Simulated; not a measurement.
# A free layer of W2CS2, part 3 of 4

This session takes W2CS2 and sets out to relax the free sheet, then compute the sheet's bands, levels and charges.

DFT PBE+D3(BJ), scalar-relativistic, plane waves, PAW. The steps go on from the part before.

**4. The relaxation**

The input, input.yaml:

```yaml
crystal:
  lattice:
    - [3.0430164223, 0.0, 0.0]
    - [-1.5215082112, 2.6353295259, 0.0]
    - [0.0, 0.0, 35.9760530448]
  atoms:
    - { symbol: W, position: [0.3333333333, 0.6666666667, 0.5095529669] }
    - { symbol: W, position: [0.6666666667, 0.3333333333, 0.4355201338] }
    - { symbol: C, position: [0.0, 0.0, 0.4725365503] }
    - { symbol: S, position: [0.0, 0.0, 0.5548157856] }
    - { symbol: S, position: [0.0, 0.0, 0.390257315] }
  periodic: [true, true, false]
basis:
  ecutwfc: 420
kpoints:
  mp_grid: { grid: [15, 15, 1] }
hamiltonian:
  xc: pbe
  dispersion: d3bj
scf:
  occupations: { method: gaussian, width: 0.1 }
output:
  forces: true
  stress: true
  eigenvalues: true
relax:
  adjacent_minimum: "off"
  f_tol: 0.005
  max_steps: 80
  cell: { stress_2d_tol: 0.02 }
```

Log:

```text
Warning: RAYON_NUM_THREADS=1 ignored (pool sized by the plan → 1); use --threads N
Engine: dft, aarch64-unknown-linux-gnu
Pseudopotentials: kind: paw
Pseudopotential: W, paw, valence charge 14, recommended cutoff 420 eV (normal), W.paw
Pseudopotential: C, paw, valence charge 4, recommended cutoff 420 eV (normal), C.paw
Pseudopotential: S, paw, valence charge 6, recommended cutoff 420 eV (normal), S.paw
Functional definition: PBE
  parameter kappa = 0.804
  parameter beta = 0.06672455060314922
  exchange = pbe_x(kappa = kappa, mu = beta*pi^2/3)
  correlation = pbe_c(beta = beta)
Crystal: 5 atoms, lattice volume = 288.505 Å³
Basis set: ecut = 420 eV, 5617 PW (Γ), exchange–correlation on 48×48×486 points (8 copies of the dense FFT grid, shifted against one another)
Bands: 27, of which v1, the nominal top of the filled ones, is band 22 counted from 1 (21 counted from 0)
Symmetry: 12 space group operations
Space group: P-3m1 (ITA 164), of the structure as read, at distance tolerance 6.6e-5 Å
k-points: 27 of 225
Non-local potential: W, projectors of the file, l = 0: 3, l = 1: 2, l = 2: 2, l = 3: 1
Non-local potential: C, projectors of the file, l = 0: 2, l = 1: 2, l = 2: 1
Non-local potential: S, projectors of the file, l = 0: 2, l = 1: 2, l = 2: 2
PAW form: soft (Blöchl's): semilocal exchange-correlation on the pseudo side does not see the compensation charge
PAW one-centre angular grid: W, 590 points (default); XC on 64 Gauss nodes
PAW one-centre angular grid: C, 110 points (default); XC on 64 Gauss nodes
PAW one-centre angular grid: S, 110 points (default); XC on 64 Gauss nodes
Initial density: superposition of atomic densities (neutral atoms: chi_scale 0, normalization atom), corrected by the library's trained network
Initial wavefunctions: pseudopotential atomic-orbital guess
Functional: x = pbe(κ = 0.804, μ = 0.2195149727645171), c = pbe(β = 0.06672455060314922)
SCF iter   1: F=—  HF=-22828.669659 eV  |F-HF|=—  |Δ(HF+E_count)|=         —  Δρ=4.57e-3  dr2=1.10e-1  ethr=1.77e-3  ⟨swp⟩=12.1  Hψ=5643  notcnv=0
preconditioner: auto → LDOS  [metal: Δε(μ)=0.075 eV  Ē_g=8.481 eV  σ=0.100 eV  W_gap=0.37  n_scr=22 (ndim 8)  ℏωp=11.6 eV  f_vac=0.731  D(μ)=1.73/eV (n_scr^D=10)  β→1.0]
SCF iter   2: F=—  HF=-22828.684645 eV  |F-HF|=—  |Δ(HF+E_count)|=   1.50e-2  Δρ=3.18e-3  dr2=1.64e-1  ethr=2.49e-4  ⟨swp⟩=3.3  Hψ=2034  notcnv=0  defer=21
SCF iter   3: F=—  HF=-22828.663962 eV  |F-HF|=—  |Δ(HF+E_count)|=   2.07e-2  Δρ=9.57e-4  dr2=1.40e-2  ethr=2.49e-4  ⟨swp⟩=3.7  Hψ=1678  notcnv=0  defer=21
SCF iter   4: F=—  HF=-22828.662773 eV  |F-HF|=—  |Δ(HF+E_count)|=   1.19e-3  Δρ=3.16e-4  dr2=5.01e-4  ethr=3.19e-5  ⟨swp⟩=3.0  Hψ=1347  notcnv=0  defer=21
SCF iter   5: F=—  HF=-22828.662725 eV  |F-HF|=—  |Δ(HF+E_count)|=   4.75e-5  Δρ=9.14e-5  dr2=2.28e-5  ethr=1.14e-6  ⟨swp⟩=3.6  Hψ=1670  notcnv=0  defer=21
SCF iter   6: F=—  HF=-22828.662995 eV  |F-HF|=—  |Δ(HF+E_count)|=   2.70e-4  Δρ=2.54e-5  dr2=1.32e-6  ethr=5.17e-8  ⟨swp⟩=3.4  Hψ=1713  notcnv=0  defer=21
SCF iter   7: F=—  HF=-22828.662998 eV  |F-HF|=—  |Δ(HF+E_count)|=   2.91e-6  Δρ=8.32e-6  dr2=1.08e-7  ethr=3.00e-9  ⟨swp⟩=3.4  Hψ=1695  notcnv=0  defer=21
SCF iter   8: F=-22828.662999 eV  HF=-22828.662999 eV  |F-HF|=2.34e-8  |Δ(HF+E_count)|=   6.06e-7  Δρ=1.99e-6  dr2=1.01e-8  ethr=2.27e-10  ⟨swp⟩=17.4  Hψ=5234  notcnv=0
SCF 1 converged in 8 iterations: F = -22828.662999 eV  dr2 = 1.01e-8
relax step   1: F+E_penalty+E_count = -22828.66299901 eV  Δ(F+E_penalty+E_count) = +0.000e0 eV  max|allowed force component| = 2.613e-2 eV/Å  Δτ_max = 0.0000 Å  P = -0.023 N/m  Ω = 288.505 Å³  fix = [c, alpha, beta]  reactions: c -0.000 N/m  (8 SCF iters, dr2 threshold 1.00e-7 eV, accepted)
Crystal: 5 atoms, lattice volume = 288.330 Å³
Basis set: ecut = 420 eV, 5605 PW (Γ), exchange–correlation on 48×48×486 points (8 copies of the dense FFT grid, shifted against one another)
Initial density: handed on by an earlier stage of this run
Initial wavefunctions: those handed on with the density
iter 1 solved again at ethr=8.72e-8 eV; its pass at ethr=3.10e-3 eV (dr2=3.84e-5 eV) is discarded
SCF iter   1: F=—  HF=-22828.663006 eV  |F-HF|=—  |Δ(HF+E_count)|=         —  Δρ=1.27e-4  dr2=3.42e-5  ethr=8.72e-8  ⟨swp⟩=5.1  Hψ=6576  notcnv=0
preconditioner: auto → LDOS  [metal: Δε(μ)=0.097 eV  Ē_g=8.472 eV  σ=0.100 eV  W_gap=0.47  n_scr=22 (ndim 8)  ℏωp=11.6 eV  f_vac=0.733  D(μ)=1.66/eV (n_scr^D=10)  β→1.0]
SCF iter   2: F=—  HF=-22828.663031 eV  |F-HF|=—  |Δ(HF+E_count)|=   2.52e-5  Δρ=4.79e-5  dr2=1.30e-5  ethr=7.77e-8  ⟨swp⟩=3.0  Hψ=1304  notcnv=0
SCF iter   3: F=—  HF=-22828.663031 eV  |F-HF|=—  |Δ(HF+E_count)|=   4.06e-7  Δρ=1.81e-5  dr2=4.00e-6  ethr=2.95e-8  ⟨swp⟩=2.7  Hψ=1270  notcnv=0
SCF iter   4: F=—  HF=-22828.663031 eV  |F-HF|=—  |Δ(HF+E_count)|=   1.99e-7  Δρ=5.83e-6  dr2=2.41e-7  ethr=9.09e-9  ⟨swp⟩=3.1  Hψ=1256  notcnv=0
SCF iter   5: F=-22828.663031 eV  HF=-22828.663031 eV  |F-HF|=4.74e-8  |Δ(HF+E_count)|=   1.90e-8  Δρ=1.97e-6  dr2=1.31e-8  ethr=9.70e-11  ⟨swp⟩=9.2  Hψ=5480  notcnv=0
SCF 2 converged in 5 iterations: F = -22828.663031 eV  dr2 = 1.31e-8
relax step   2: F+E_penalty+E_count = -22828.66303103 eV  Δ(F+E_penalty+E_count) = -3.203e-5 eV  max|allowed force component| = 1.421e-2 eV/Å  Δτ_max = 0.0021 Å  P = +0.037 N/m  Ω = 288.330 Å³  energy of the carried Pulay correction = +3.139e-5 eV  fix = [c, alpha, beta]  reactions: c +0.000 N/m  (5 SCF iters, dr2 threshold 4.27e-8 eV, accepted)
Crystal: 5 atoms, lattice volume = 288.446 Å³
iter 1 solved again at ethr=2.47e-8 eV; its pass at ethr=3.10e-3 eV (dr2=1.09e-5 eV) is discarded
SCF iter   1: F=—  HF=-22828.663004 eV  |F-HF|=—  |Δ(HF+E_count)|=         —  Δρ=7.17e-5  dr2=1.01e-5  ethr=2.47e-8  ⟨swp⟩=5.1  Hψ=6698  notcnv=0
preconditioner: auto → LDOS  [metal: Δε(μ)=0.092 eV  Ē_g=8.471 eV  σ=0.100 eV  W_gap=0.45  n_scr=22 (ndim 8)  ℏωp=11.6 eV  f_vac=0.733  D(μ)=1.68/eV (n_scr^D=10)  β→1.0]
SCF iter   2: F=—  HF=-22828.663032 eV  |F-HF|=—  |Δ(HF+E_count)|=   2.81e-5  Δρ=2.53e-5  dr2=3.10e-6  ethr=2.30e-8  ⟨swp⟩=3.0  Hψ=1454  notcnv=0
SCF iter   3: F=—  HF=-22828.663033 eV  |F-HF|=—  |Δ(HF+E_count)|=   5.75e-7  Δρ=9.77e-6  dr2=1.06e-6  ethr=7.05e-9  ⟨swp⟩=2.8  Hψ=1275  notcnv=0
SCF iter   4: F=—  HF=-22828.663033 eV  |F-HF|=—  |Δ(HF+E_count)|=   3.11e-8  Δρ=3.22e-6  dr2=6.85e-8  ethr=2.41e-9  ⟨swp⟩=3.2  Hψ=1256  notcnv=0
SCF iter   5: F=-22828.663033 eV  HF=-22828.663033 eV  |F-HF|=2.04e-8  |Δ(HF+E_count)|=   4.51e-9  Δρ=1.09e-6  dr2=4.16e-9  ethr=2.87e-11  ⟨swp⟩=8.5  Hψ=5267  notcnv=0
SCF 3 converged in 5 iterations: F = -22828.663033 eV  dr2 = 4.16e-9
relax step   3: F+E_penalty+E_count = -22828.66303293 eV  Δ(F+E_penalty+E_count) = -1.898e-6 eV  max|allowed force component| = 9.447e-4 eV/Å  Δτ_max = 0.0014 Å  P = +0.000 N/m  Ω = 288.446 Å³  energy of the carried Pulay correction = +1.052e-5 eV  fix = [c, alpha, beta]  reactions: c +0.000 N/m  (5 SCF iters, dr2 threshold 1.26e-8 eV, accepted)
Initial wavefunctions: pseudopotential atomic-orbital guess (no wavefunctions were taken with the density)
iter 1 solved again at ethr=3.30e-7 eV; its pass at ethr=3.10e-3 eV (dr2=1.45e-4 eV) is discarded
SCF iter   1: F=—  HF=-22828.662770 eV  |F-HF|=—  |Δ(HF+E_count)|=         —  Δρ=1.33e-6  dr2=5.74e-9  ethr=3.30e-7  ⟨swp⟩=7.1  Hψ=9677  notcnv=0
eigensolver tolerance schedule: the retry pair's looser diagonalisation over-reported the residual by 25308.58 of it (diagonalisation noise at an unbounded share of the residual, at the tolerance the schedule requests for it); recorded, not acted on — ethr = c·dr2/N_el stays at c = 1.0e-1
preconditioner: auto → LDOS  [metal: Δε(μ)=0.092 eV  Ē_g=8.472 eV  σ=0.100 eV  W_gap=0.45  n_scr=22 (ndim 8)  ℏωp=11.6 eV  f_vac=0.733  D(μ)=1.68/eV (n_scr^D=10)  β→1.0]
SCF iter   2: F=—  HF=-22828.663023 eV  |F-HF|=—  |Δ(HF+E_count)|=   2.53e-4  Δρ=1.30e-6  dr2=1.54e-8  ethr=1.30e-11  ⟨swp⟩=8.0  Hψ=3828  notcnv=0
SCF iter   3: F=—  HF=-22828.663023 eV  |F-HF|=—  |Δ(HF+E_count)|=  7.28e-11  Δρ=6.06e-7  dr2=2.65e-9  ethr=1.30e-11  ⟨swp⟩=3.6  Hψ=1475  notcnv=0
SCF iter   4: F=—  HF=-22828.663023 eV  |F-HF|=—  |Δ(HF+E_count)|=   1.73e-9  Δρ=2.52e-7  dr2=1.60e-10  ethr=6.03e-12  ⟨swp⟩=3.0  Hψ=1170  notcnv=0
SCF iter   5: F=—  HF=-22828.663023 eV  |F-HF|=—  |Δ(HF+E_count)|=   2.29e-9  Δρ=8.67e-8  dr2=2.26e-11  ethr=1.00e-12  ⟨swp⟩=3.3  Hψ=1566  notcnv=0
SCF iter   6: F=—  HF=-22828.663023 eV  |F-HF|=—  |Δ(HF+E_count)|=  1.75e-10  Δρ=4.19e-8  dr2=3.93e-12  ethr=1.00e-12  ⟨swp⟩=1.2  Hψ=762  notcnv=0
SCF iter   7: F=-22828.663023 eV  HF=-22828.663023 eV  |F-HF|=2.18e-11  |Δ(HF+E_count)|=  3.27e-11  Δρ=1.46e-8  dr2=1.46e-12  ethr=1.00e-12  ⟨swp⟩=15.0  Hψ=5915  notcnv=0
SCF 4 converged in 7 iterations: F = -22828.663023 eV  dr2 = 1.46e-12
relax step   4: F+E_penalty+E_count = -22828.66302266 eV  Δ(F+E_penalty+E_count) = +1.027e-5 eV  max|allowed force component| = 9.537e-4 eV/Å  Δτ_max = 0.0000 Å  P = -0.000 N/m  Ω = 288.446 Å³  fix = [c, alpha, beta]  reactions: c -0.000 N/m  stress off target by 1.82e-4 N/m on what of the cell is left free  SCF on the basis re-selected at this cell (its energy is not comparable with the rows above)  (7 SCF iters)
basis re-selected at this cell: Δ(F+E_penalty+E_count) = +1.027e-5 eV, ΔP = -0.000 N/m vs the last step (what re-selecting the basis moved, of the pressure what is left beyond the Pulay correction that the steps carried, after the strain that the cell walked since its last selection, with what the two solves' SCF thresholds leave and, on support functions, any second-order correction that the steps lacked; it is no measure of the basis error at this ecutwfc). This SCF's stress stands 1.82e-4 N/m from its target on what of the cell is left free (relax.cell.stress_2d_tol is 2.00e-2 N/m) and its largest allowed force component is 9.54e-4 eV/Å (relax.f_tol is 5.00e-3 eV/Å): within both
SCF converged after 7 iterations
Free energy (F): -22828.663023 eV
Harris-Foulkes:  -22828.663023 eV  (|F-HF|=2.18e-11)
Internal energy: -22828.654639 eV  (E = F + TS)
E sigma→0 (E₀):  -22828.658831 eV
Entropy (-TS):   -0.008384 eV (-1.677 meV/atom)
Fermi energy:    -5.104367 eV
--- Per-component energies (eV) ---
  E_band       = -1152.463367
  E_kinetic    = 1210.188484
  E_local      = -149438.301493  (includes V_loc(G=0)·N_el)
  E_nonlocal   = 83.491247
  E_hartree    = 73987.323783
  E_xc         = -779.093222
  E_vxc        = -716.009395  (∫ρ·V_xc dr)
  E_paw        = -18424.536310  (= ΣΔE_a)
  E_vpaw       = -266.479792  (= ΣTr[D̂ρ^β])
  E_aug_tail   = -0.000114  (compensation charges beyond the density's cutoff)
  E_ewald      = 70534.119997
  E_disp       = -1.847009  (pairwise vdW)
  E_smearing   = -0.008384  (= −TS)
  E_closure    = 0.000000  (closes the sum)
  Σ components = -22828.663023   (vs F -22828.663023, Δ=0.00e0)
--- Forces (eV/Å), atoms counted from 1 ---
  atom   1  W      0.00000000     0.00000000    -0.00092156
  atom   2  W     -0.00000000    -0.00000000     0.00092156
  atom   3  C      0.00000000     0.00000000     0.00000000
  atom   4  S     -0.00000000     0.00000000     0.00095373
  atom   5  S      0.00000000    -0.00000000    -0.00095373
  max |Σ_I F_I| component: 1.16e-18 eV/Å
--- 2D stress c σ (N/m, compression-positive) ---
       -0.000182       0.000000       0.000000
       -0.000000      -0.000182       0.000000
        0.000000       0.000000      -0.000000
  P = ½ c Tr σ = -0.0002 N/m
--- Band table (eV; the first three rows and the last of 27) ---
  k-point 0: bands = ["-79.5621", "-79.5496", "-44.0384", "-43.8022", "-43.6019", "-43.6019", "-43.5822", "-43.5822", "-20.5974", "-20.0851", "-17.6250", "-13.2319", "-10.3717", "-9.2157", "-9.2157", "-7.8810", "-7.8810", "-7.7474", "-6.8064", "-6.8064", "-6.6668", "-5.2499", "-5.2499", "-3.4698", "-2.6862", "-2.6862", "-1.7443"]
  k-point 1: bands = ["-79.5606", "-79.5484", "-44.0324", "-43.8013", "-43.6246", "-43.6083", "-43.6048", "-43.5865", "-20.5084", "-20.0188", "-17.5965", "-13.1176", "-10.3626", "-9.4105", "-9.1571", "-8.2267", "-7.8373", "-7.6607", "-6.9993", "-6.9827", "-6.6055", "-5.4326", "-5.1700", "-3.3563", "-2.6804", "-2.6529", "-1.9335"]
  k-point 2: bands = ["-79.5564", "-79.5449", "-44.0156", "-43.8014", "-43.6867", "-43.6676", "-43.6260", "-43.5990", "-20.2510", "-19.8270", "-17.5166", "-12.7950", "-10.3401", "-9.9048", "-9.0252", "-8.7893", "-7.9747", "-7.7563", "-7.2938", "-7.2315", "-6.4836", "-5.9343", "-5.0284", "-3.1713", "-2.5978", "-2.5279", "-2.2917"]
  k-point 26: bands = ["-79.5203", "-79.5203", "-44.0111", "-43.9598", "-43.9598", "-43.9429", "-43.7880", "-43.7880", "-17.8456", "-17.8293", "-16.5339", "-12.0091", "-12.0091", "-10.8408", "-10.8408", "-10.4286", "-9.5004", "-9.5004", "-9.0263", "-8.2297", "-5.5833", "-5.5833", "-3.2336", "-3.2336", "-1.8613", "-1.8613", "-1.7819"]
--- Relaxed structure (3 steps of the walk, 3 accepted, 1 SCFs on fresh bases) ---
  F+E_penalty+E_count = -22828.66302266 eV   max|allowed force component| = 9.537e-4 eV/Å   (the final SCF, on the basis selected at the relaxed cell)
  cell:  # Å, volume = 288.4460 Å³
    - [3.0427075997103157, 2.8864483489840653e-11, 5.818747633546508e-83]
    - [-1.5213537998801554, 2.6350620776226736, -1.312029802948401e-83]
    - [6.879212743707088e-82, 2.1806052112154855e-82, 35.9760530448]
  atoms:
    - { symbol: W, position: [0.3333333333333333, 0.6666666666666667, 0.5095817846729476] }
    - { symbol: W, position: [0.6666666666666667, 0.3333333333333333, 0.43549131596705243] }
    - { symbol: C, position: [1.5567556220642746e-34, 9.66803125306801e-36, 0.47253655032] }
    - { symbol: S, position: [8.342232561543317e-21, 4.171116280839798e-21, 0.5548322981922403] }
    - { symbol: S, position: [-8.34223256154295e-21, -4.171116280839852e-21, 0.39024080244775966] }
```

Run time: 52 s. Hardware: 1 thread of an Arm CPU, shared host; peak memory 0.58 GiB.

Step by step:

| step | energy from step 1 (eV/cell) | largest force component (eV/Å) |
| --- | --- | --- |
| 1 | 0.0000 | 0.0261 |
| 2 | 0.0000 | 0.0142 |
| 3 | 0.0000 | 0.0009 |
| 4 | 0.0000 | 0.0010 |

Step 1 is the start. Step 4 repeats the geometry before it on a plane-wave basis chosen anew for that cell, so its energy need not be comparable with the rows above.

|  | before | after | change |
| --- | --- | --- | --- |
| a (Å) | 3.043 | 3.043 | -0.0 % |
| b (Å) | 3.043 | 3.043 | -0.0 % |
| γ (°) | 120.00 | 120.00 | +0.0 % |
| thickness between outer atoms (Å) | 5.920 | 5.921 | +0.0 % |

Read from this run: work function 5.10 eV.

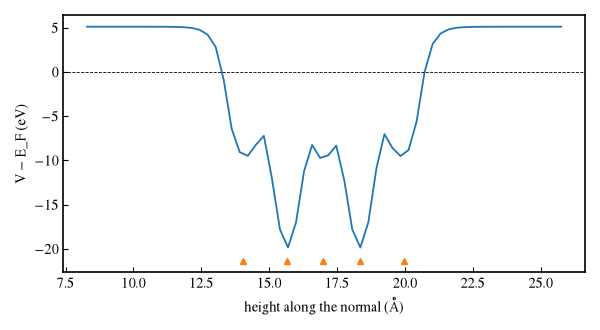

Plane-averaged electrostatic potential energy of an electron across the slab, counted from the Fermi level; triangles mark the atomic planes. The flat parts are the vacuum levels.

(Part 3 of 4 ends here.)
